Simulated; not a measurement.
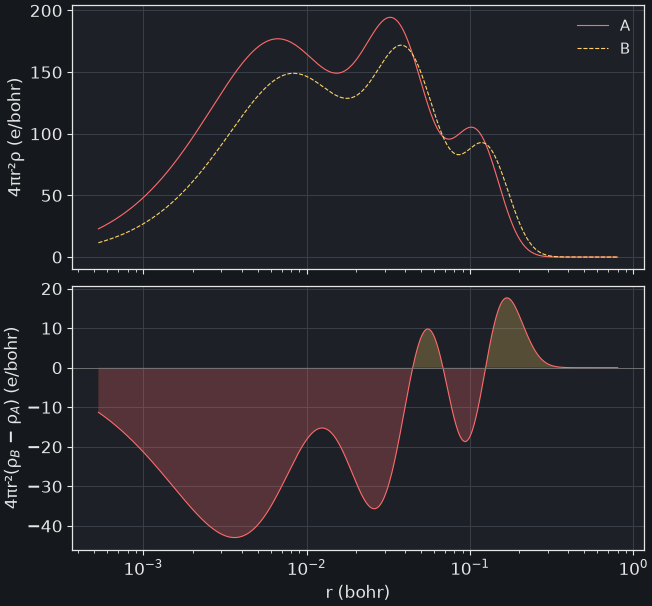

Two nuclei with the same 20 electrons, [Ar] 3d2 (3d3/2: 2), were computed: Am⁷⁵⁺; Db⁸⁵⁺. Level of theory: Dirac Kohn-Sham, LDA (Slater exchange, Perdew-Wang correlation), spin-unpolarised, spherical densities, finite nucleus. Computed with the in-house radial solver.

The plot shows both radial densities and the radial density of run B less that of run A; on the logarithmic r axis, areas aren't charges.

### Which run is A and which is B? Where does the charge move?

A is Db⁸⁵⁺; B is Am⁷⁵⁺. B holds 1.7 electrons more than A where the difference is positive (most at r = 0.17 bohr) and 1.7 electrons fewer where it is negative (most at r = 0.0036 bohr), with no net change. The larger nuclear charge draws every shell in.

Cost: two timed runs behind this took 0.09 s of wall time each, on one thread (processor not recorded).
